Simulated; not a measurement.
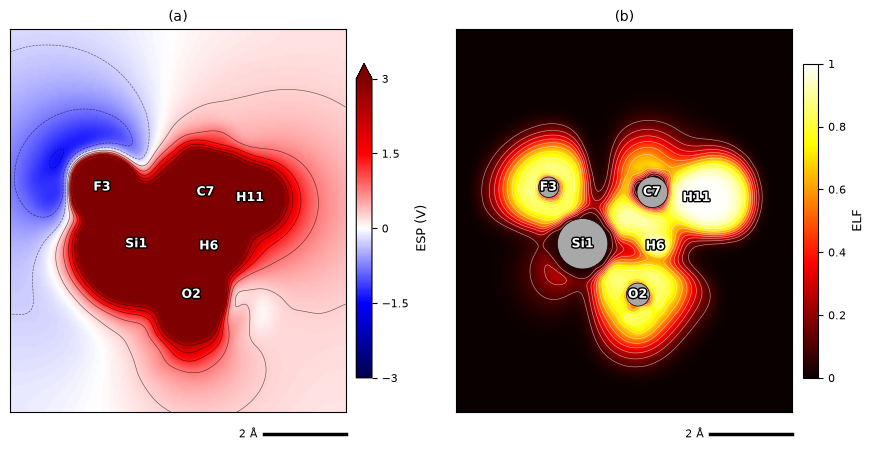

Figure 1: F2H2OSi···CH4. (a) molecular electrostatic potential; (b) electron localisation function on the plane of atoms H6, C7 and H11. Grey discs cover the atomic cores in the ELF map.

A transition-state structure; geometry: PBE0-D4/def2-TZVP.

All numbers below come from an electronic-structure code, RKS PBE0-D4/def2-TZVPP.

```xyz
11

Si    0.1446    0.4788   -0.8243
O     0.6336    1.2684    0.7641
F    -0.4603   -0.5504   -1.9242
F    -0.9637    1.6193   -1.0528
H     1.4914    0.6141   -1.3967
H     0.1475    0.0979    0.9277
C    -0.2132   -1.1167    0.5401
H     0.0949    2.0289    1.0054
H    -1.2440   -1.3464    0.2782
H     0.4698   -1.8175    0.0602
H    -0.1007   -1.2764    1.6225
```

> What does the map show?

The plane passes through Si, O, F, H and C nuclei. O2···H6 (1.28 Å): the ELF climbs to about 0.90 towards the hydrogen, whose own shell it is. Si–F (1.62 Å): the ELF peaks at about 0.85 in the valence shell of F, 0.6 Å from its nucleus, and is about 0.50 at the midpoint. Si–O (1.84 Å): the ELF peaks at about 0.85 between the atoms, as expected for a polar covalent bond. C–H (1.10 Å): the ELF climbs to about 1 towards the hydrogen; a covalent bond by its length. The ELF also peaks beside F3, away from the bonds: lone-pair regions. Outside the dense part of the complex the potential is most negative (−1.4 V) near F3.

The PBE0-D4/def2-TZVPP run behind this (11 atoms in its input) took 0.9 s (wall time) on 8 threads of Intel Xeon 6975P-C. The command was `dft run in.yaml --threads 8 --pin off --events-out ev --progress --plain --max-ram 19148MiB`. The host was shared, so the time is rough. The program was a development build.
